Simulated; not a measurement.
## Geometry relaxation of AlGa$_{3}$O$_{6}$ (part 1 of 3)

System: AlGa$_{3}$O$_{6}$ (10 atoms in the cell).
Method: DFT PBE, scalar-relativistic, plane waves, PAW, no spin polarisation.

The structure was made by a generator, so it may or may not be a known phase.

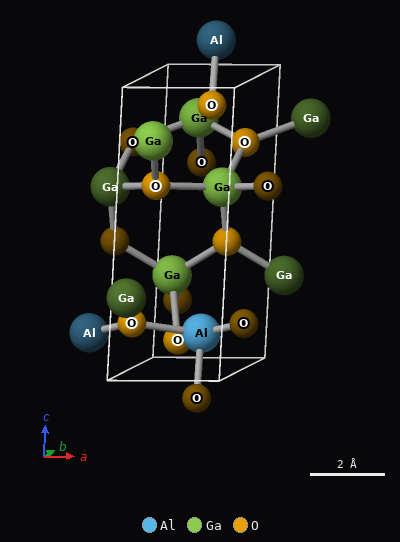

The structure as given in the input (ball-and-stick view of the cell of the calculation, seen slightly off an axis; neighbours outside the cell are drawn fainter).

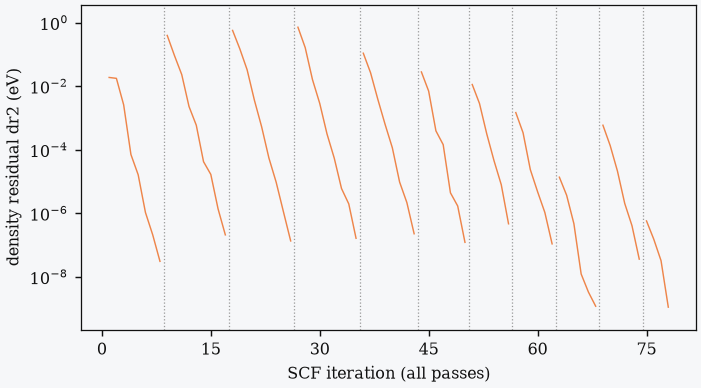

Convergence of the self-consistent field: density residual dr2 against the SCF iteration. The dotted lines part the SCF passes of the relaxation: geometry steps, rejected trials and re-solves on a re-selected basis. The 11 passes take 4 to 9 iterations each, 78 in all.

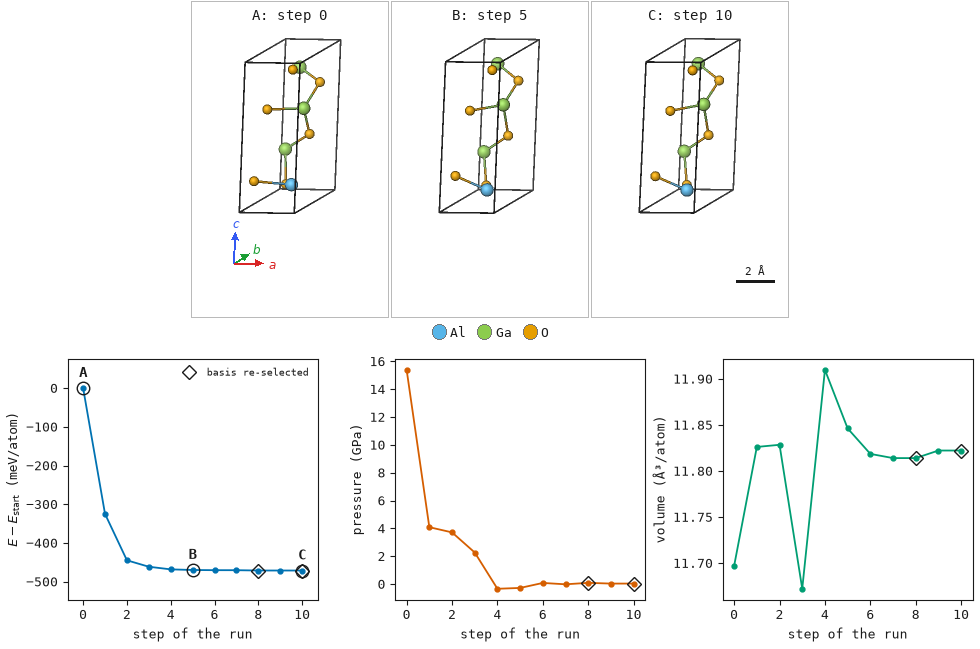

Frames of the relaxation (ball-and-stick view of the cell of the calculation, seen at an oblique angle) above the curves, on which the letters mark them (the first geometry is step 0 here and step 1 in the log).

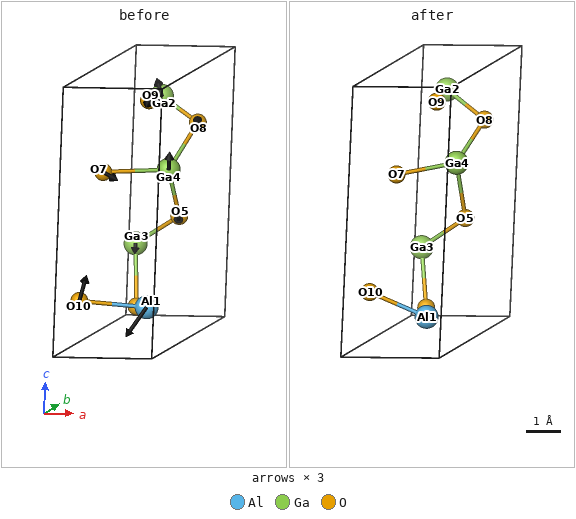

Before (left) and after (right) the relaxation, at one scale (ball-and-stick view of the cell of the calculation, seen at an oblique angle). The black arrows give the displacements (without the part carried along by the change of the cell), magnified 3 times. The largest move relative to the cell is that of Al1, 0.36 Å. Largest moves by element: Al 0.36 Å, O 0.29 Å, Ga 0.22 Å. The volume changes by +1.1 %, with a 3.056 → 3.058 Å (+0.1 %), b stays at 4.958 Å, c 7.988 → 8.019 Å (+0.4 %), α 78.0° → 78.6°, β 87.7° → 86.7°, γ 81.1° → 83.0°. Among the contacts that change: Ga4–O5 1.661 → 1.995 Å, Al1–O10 1.557 → 1.833 Å, Ga2–O9 2.301 → 2.031 Å, Ga2–O8 1.701 → 1.936 Å. Among the angles that change: O6–Al1–O10 152.5° → 125.3°, O9–Al1–O10 85.4° → 107.1°, Ga2–O7–Ga4 121.0° → 104.5°. The space group stays P1 (No. 1). The energy falls by 471 meV per atom in 8 geometry steps. Largest force component: 7.8 eV/Å at the start, 0.0095 eV/Å at the end. Pressure: 15.39 GPa at the start and 0.03 GPa at the end. 1 further SCF at an unchanged geometry re-selected the plane-wave basis for the new cell. The energy change given includes the shifts at the re-selections in mid-walk, which come without any move. A last SCF at the same geometry on a re-selected plane-wave basis shifts the energy by next to nothing (0.0 meV per atom). (Atoms are counted from 1 in the order of the input.)

These pictures come from the run below.

**The input**
```yaml
crystal:
  lattice:
    - [3.0548937141, 0.0573175144, -0.0340426982]
    - [0.6716231706, 4.9126321488, 0.0338896591]
    - [0.3803382537, 1.5693907005, 7.8230867905]
  atoms:
    - { symbol: Al, position: [0.6773316488, 0.3484331673, 0.1348490736] }
    - { symbol: Ga, position: [0.3236418245, 0.9374916961, 0.823126345] }
    - { symbol: Ga, position: [0.2086991537, 0.8085526441, 0.2964366517] }
    - { symbol: Ga, position: [0.7426481307, 0.4921407135, 0.6220553074] }
    - { symbol: O, position: [0.7361474163, 0.673965951, 0.4223083904] }
    - { symbol: O, position: [0.3447095314, 0.6676175965, 0.0858446211] }
    - { symbol: O, position: [0.231704605, 0.2842980638, 0.6431306607] }
    - { symbol: O, position: [0.8101892899, 0.7813967718, 0.7520047019] }
    - { symbol: O, position: [0.7264485157, 0.2017827931, 0.9248423265] }
    - { symbol: O, position: [0.1298798442, 0.161020593, 0.1837019718] }
basis:
  ecutwfc: 420
kpoints:
  mp_grid: { grid: [4, 4, 2] }
hamiltonian:
  xc: pbe
scf:
  occupations: { method: gaussian, width: 0.1 }
  lower_state_search: "off"
output:
  forces: true
  stress: true
  eigenvalues: true
relax:
  adjacent_minimum: "off"
  f_tol: 0.025
  max_steps: 60
  cell: { stress_tol: 0.25 }
```

Launched with:
```bash
dft run input.yaml --threads 1 --pin off --max-ram 2560MiB --backend cpu --events-out ev --progress --plain --runs-dir out
```

**Output**
```
Engine: dft, x86_64-unknown-linux-gnu
Pseudopotentials: kind: paw
Pseudopotential: Al, paw, valence charge 3, recommended cutoff 420 eV (normal), Al.paw
Pseudopotential: Ga, paw, valence charge 13, recommended cutoff 420 eV (normal), Ga.paw
Pseudopotential: O, paw, valence charge 6, recommended cutoff 420 eV (normal), O.paw
Functional definition: PBE
  parameter kappa = 0.804
  parameter beta = 0.06672455060314922
  exchange = pbe_x(kappa = kappa, mu = beta*pi^2/3)
  correlation = pbe_c(beta = beta)
Crystal: 10 atoms, lattice volume = 116.970 Å³
Basis set: ecut = 420 eV, 2283 PW (Γ), exchange–correlation on 48×72×108 points (8 copies of the dense FFT grid, shifted against one another)
Bands: 49, of which v1, the nominal top of the filled ones, is band 39 counted from 1 (38 counted from 0)
Symmetry: 1 space group operations
Space group: P1 (ITA 1), of the structure as read, at distance tolerance 4.9e-5 Å
k-points: 20 of 32 (time reversal used)
Non-local potential: Al, projectors of the file, l = 0: 2, l = 1: 2, l = 2: 1
Non-local potential: Ga, projectors of the file, l = 0: 2, l = 1: 2, l = 2: 3, l = 3: 1
Non-local potential: O, projectors of the file, l = 0: 2, l = 1: 2, l = 2: 1
PAW form: soft (Blöchl's): semilocal exchange-correlation on the pseudo side does not see the compensation charge
PAW one-centre angular grid: Al, 110 points (default); XC on 64 Gauss nodes
PAW one-centre angular grid: Ga, 590 points (default); XC on 64 Gauss nodes
PAW one-centre angular grid: O, 110 points (default); XC on 64 Gauss nodes
Initial density: superposition of atomic densities (neutral atoms: chi_scale 0, normalization atom), corrected by the library's trained network
Initial wavefunctions: pseudopotential atomic-orbital guess
Functional: x = pbe(κ = 0.804, μ = 0.2195149727645171), c = pbe(β = 0.06672455060314922)
SCF iter   1: F=—  HF=-15291.981959 eV  |F-HF|=—  |Δ(HF+E_count)|=         —  Δρ=3.87e-3  dr2=1.90e-2  ethr=1.77e-3  ⟨swp⟩=6.3  Hψ=3985  notcnv=0  defer=20
preconditioner: auto → LDOS  [metal: Δε(μ)=0.116 eV  Ē_g=16.604 eV  σ=0.100 eV  W_gap=0.49  n_scr=30 (ndim 8)  ℏωp=30.3 eV  f_vac=0.081  D(μ)=1.12/eV (n_scr^D=4)  β→1.0]
SCF iter   2: F=—  HF=-15291.985119 eV  |F-HF|=—  |Δ(HF+E_count)|=   3.16e-3  Δρ=3.99e-3  dr2=1.78e-2  ethr=2.43e-5  ⟨swp⟩=2.0  Hψ=2024  notcnv=0  defer=45
SCF iter   3: F=—  HF=-15291.981570 eV  |F-HF|=—  |Δ(HF+E_count)|=   3.55e-3  Δρ=1.58e-3  dr2=2.61e-3  ethr=2.28e-5  ⟨swp⟩=2.0  Hψ=1688  notcnv=0  defer=45
SCF iter   4: F=—  HF=-15291.981032 eV  |F-HF|=—  |Δ(HF+E_count)|=   5.38e-4  Δρ=2.82e-4  dr2=7.15e-5  ethr=3.34e-6  ⟨swp⟩=2.0  Hψ=1570  notcnv=0  defer=45
SCF iter   5: F=—  HF=-15291.980976 eV  |F-HF|=—  |Δ(HF+E_count)|=   5.68e-5  Δρ=1.27e-4  dr2=1.64e-5  ethr=9.17e-8  ⟨swp⟩=2.0  Hψ=1643  notcnv=0  defer=41
SCF iter   6: F=—  HF=-15291.980976 eV  |F-HF|=—  |Δ(HF+E_count)|=   7.83e-7  Δρ=4.30e-5  dr2=1.07e-6  ethr=2.11e-8  ⟨swp⟩=2.0  Hψ=1543  notcnv=0  defer=41
SCF iter   7: F=—  HF=-15291.980977 eV  |F-HF|=—  |Δ(HF+E_count)|=   9.74e-7  Δρ=1.71e-5  dr2=2.12e-7  ethr=1.37e-9  ⟨swp⟩=2.0  Hψ=1370  notcnv=0  defer=41
SCF iter   8: F=-15291.980977 eV  HF=-15291.980977 eV  |F-HF|=1.04e-8  |Δ(HF+E_count)|=   2.62e-8  Δρ=6.63e-6  dr2=3.10e-8  ethr=1.28e-10  ⟨swp⟩=9.7  Hψ=3872  notcnv=0
SCF 1 converged in 8 iterations: F = -15291.980977 eV  dr2 = 3.10e-8
  greatest PAW one-centre occupation: 0.997 electrons in one spin orbital (limit 2), on the Ga atom at site 1 (counted from 0), in its partial waves of l = 2
relax step   1: F+E_penalty+E_count = -15291.98097747 eV  Δ(F+E_penalty+E_count) = +0.000e0 eV  max|allowed force component| = 7.779e0 eV/Å  Δτ_max = 0.0000 Å  P = +15.388 GPa  Ω = 116.970 Å³  (8 SCF iters, dr2 threshold 1.00e-7 eV, accepted)
Crystal: 10 atoms, lattice volume = 118.261 Å³
Basis set: ecut = 420 eV, 2297 PW (Γ), exchange–correlation on 48×72×108 points (8 copies of the dense FFT grid, shifted against one another)
Initial density: handed on by an earlier stage of this run
Initial wavefunctions: those handed on with the density
iter 1 solved again at ethr=5.05e-4 eV; its pass at ethr=3.10e-3 eV (dr2=3.94e-1 eV) is discarded
SCF iter   1: F=—  HF=-15295.346250 eV  |F-HF|=—  |Δ(HF+E_count)|=         —  Δρ=2.93e-2  dr2=3.99e-1  ethr=5.05e-4  ⟨swp⟩=1.9  Hψ=4719  notcnv=0
preconditioner: auto → Resta (q_TF=auto, 2.545 Å⁻¹)  ε∞=4.2  [insulator: Δε(μ)=1.607 eV  Ē_g=16.771 eV  σ=0.100 eV  W_gap=1.00  n_scr=30 (ndim 8)  ℏωp=30.2 eV  f_vac=0.085  D(μ)=0.00/eV (n_scr^D=0)  ε∞_Penn≈4.2]
SCF iter   2: F=—  HF=-15295.246921 eV  |F-HF|=—  |Δ(HF+E_count)|=   9.93e-2  Δρ=1.39e-2  dr2=9.22e-2  ethr=5.05e-4  ⟨swp⟩=2.1  Hψ=1616  notcnv=0
SCF iter   3: F=—  HF=-15295.234041 eV  |F-HF|=—  |Δ(HF+E_count)|=   1.29e-2  Δρ=5.07e-3  dr2=2.33e-2  ethr=1.18e-4  ⟨swp⟩=2.1  Hψ=1771  notcnv=0  defer=19
SCF iter   4: F=—  HF=-15295.230750 eV  |F-HF|=—  |Δ(HF+E_count)|=   3.29e-3  Δρ=1.10e-3  dr2=2.31e-3  ethr=2.99e-5  ⟨swp⟩=2.0  Hψ=1753  notcnv=0  defer=19
SCF iter   5: F=—  HF=-15295.231153 eV  |F-HF|=—  |Δ(HF+E_count)|=   4.03e-4  Δρ=7.88e-4  dr2=5.96e-4  ethr=2.97e-6  ⟨swp⟩=2.0  Hψ=1665  notcnv=0  defer=19
SCF iter   6: F=—  HF=-15295.230955 eV  |F-HF|=—  |Δ(HF+E_count)|=   1.98e-4  Δρ=1.64e-4  dr2=4.24e-5  ethr=7.64e-7  ⟨swp⟩=2.0  Hψ=1696  notcnv=0  defer=19
SCF iter   7: F=—  HF=-15295.230994 eV  |F-HF|=—  |Δ(HF+E_count)|=   3.84e-5  Δρ=1.28e-4  dr2=1.69e-5  ethr=5.44e-8  ⟨swp⟩=2.0  Hψ=1652  notcnv=0  defer=19
SCF iter   8: F=—  HF=-15295.230995 eV  |F-HF|=—  |Δ(HF+E_count)|=   8.35e-7  Δρ=3.40e-5  dr2=1.39e-6  ethr=2.17e-8  ⟨swp⟩=2.0  Hψ=1650  notcnv=0  defer=19
SCF iter   9: F=-15295.230996 eV  HF=-15295.230996 eV  |F-HF|=1.93e-7  |Δ(HF+E_count)|=   1.02e-6  Δρ=1.25e-5  dr2=2.11e-7  ethr=1.28e-9  ⟨swp⟩=10.0  Hψ=4873  notcnv=0
SCF 2 converged in 9 iterations: F = -15295.230996 eV  dr2 = 2.11e-7
relax step   2: F+E_penalty+E_count = -15295.23099591 eV  Δ(F+E_penalty+E_count) = -3.250e0 eV  max|allowed force component| = 4.115e0 eV/Å  Δτ_max = 0.1971 Å  P = +4.085 GPa  Ω = 118.261 Å³  energy of the carried Pulay correction = -5.478e-3 eV  (9 SCF iters, dr2 threshold 1.00e-6 eV, accepted)
Crystal: 10 atoms, lattice volume = 118.284 Å³
Basis set: ecut = 420 eV, 2299 PW (Γ), exchange–correlation on 48×72×108 points (8 copies of the dense FFT grid, shifted against one another)
iter 1 solved again at ethr=7.34e-4 eV; its pass at ethr=3.10e-3 eV (dr2=5.72e-1 eV) is discarded
SCF iter   1: F=—  HF=-15296.605760 eV  |F-HF|=—  |Δ(HF+E_count)|=         —  Δρ=2.95e-2  dr2=5.74e-1  ethr=7.34e-4  ⟨swp⟩=1.9  Hψ=5543  notcnv=0
preconditioner: auto → Resta (q_TF=auto, 2.545 Å⁻¹)  ε∞=4.1  [insulator: Δε(μ)=2.523 eV  Ē_g=17.066 eV  σ=0.100 eV  W_gap=1.00  n_scr=28 (ndim 8)  ℏωp=30.2 eV  f_vac=0.092  D(μ)=0.00/eV (n_scr^D=0)  ε∞_Penn≈4.1]
SCF iter   2: F=—  HF=-15296.464796 eV  |F-HF|=—  |Δ(HF+E_count)|=   1.41e-1  Δρ=1.41e-2  dr2=1.50e-1  ethr=7.34e-4  ⟨swp⟩=4.3  Hψ=1996  notcnv=0
SCF iter   3: F=—  HF=-15296.435586 eV  |F-HF|=—  |Δ(HF+E_count)|=   2.92e-2  Δρ=5.24e-3  dr2=3.32e-2  ethr=1.92e-4  ⟨swp⟩=2.6  Hψ=1853  notcnv=0  defer=50
SCF iter   4: F=—  HF=-15296.429881 eV  |F-HF|=—  |Δ(HF+E_count)|=   5.70e-3  Δρ=1.44e-3  dr2=3.68e-3  ethr=4.26e-5  ⟨swp⟩=2.0  Hψ=1500  notcnv=0  defer=53
SCF iter   5: F=—  HF=-15296.429573 eV  |F-HF|=—  |Δ(HF+E_count)|=   3.08e-4  Δρ=7.35e-4  dr2=5.32e-4  ethr=4.72e-6  ⟨swp⟩=2.4  Hψ=1551  notcnv=0  defer=53
SCF iter   6: F=—  HF=-15296.429446 eV  |F-HF|=—  |Δ(HF+E_count)|=   1.28e-4  Δρ=2.04e-4  dr2=5.55e-5  ethr=6.82e-7  ⟨swp⟩=2.0  Hψ=1709  notcnv=0  defer=53
SCF iter   7: F=—  HF=-15296.429468 eV  |F-HF|=—  |Δ(HF+E_count)|=   2.24e-5  Δρ=1.01e-4  dr2=9.60e-6  ethr=7.11e-8  ⟨swp⟩=2.0  Hψ=1593  notcnv=0  defer=53
SCF iter   8: F=—  HF=-15296.429468 eV  |F-HF|=—  |Δ(HF+E_count)|=   2.02e-7  Δρ=3.25e-5  dr2=1.13e-6  ethr=1.23e-8  ⟨swp⟩=2.0  Hψ=1685  notcnv=0  defer=53
SCF iter   9: F=-15296.429469 eV  HF=-15296.429469 eV  |F-HF|=1.35e-7  |Δ(HF+E_count)|=   3.38e-7  Δρ=1.12e-5  dr2=1.36e-7  ethr=1.28e-9  ⟨swp⟩=12.3  Hψ=5309  notcnv=0
SCF 3 converged in 9 iterations: F = -15296.429469 eV  dr2 = 1.36e-7
  greatest PAW one-centre occupation: 0.998 electrons in one spin orbital (limit 2), on the Ga atom at site 1 (counted from 0), in its partial waves of l = 2
relax step   3: F+E_penalty+E_count = -15296.42946874 eV  Δ(F+E_penalty+E_count) = -1.198e0 eV  max|allowed force component| = 1.028e0 eV/Å  Δτ_max = 0.2000 Å  P = +3.711 GPa  Ω = 118.284 Å³  energy of the carried Pulay correction = -5.576e-3 eV  (9 SCF iters, dr2 threshold 1.00e-6 eV, accepted)
Crystal: 10 atoms, lattice volume = 116.722 Å³
Basis set: ecut = 420 eV, 2259 PW (Γ), exchange–correlation on 48×72×108 points (8 copies of the dense FFT grid, shifted against one another)
iter 1 solved again at ethr=9.18e-4 eV; its pass at ethr=3.10e-3 eV (dr2=7.16e-1 eV) is discarded
```

Run time: the PBE cell relaxation behind this (10 atoms in its input) took 62 s (wall time) on one thread of Intel Xeon 6975P-C (Granite Rapids), with a peak memory of 0.45 GiB. The host was shared, so the time is rough. The program was a development build.
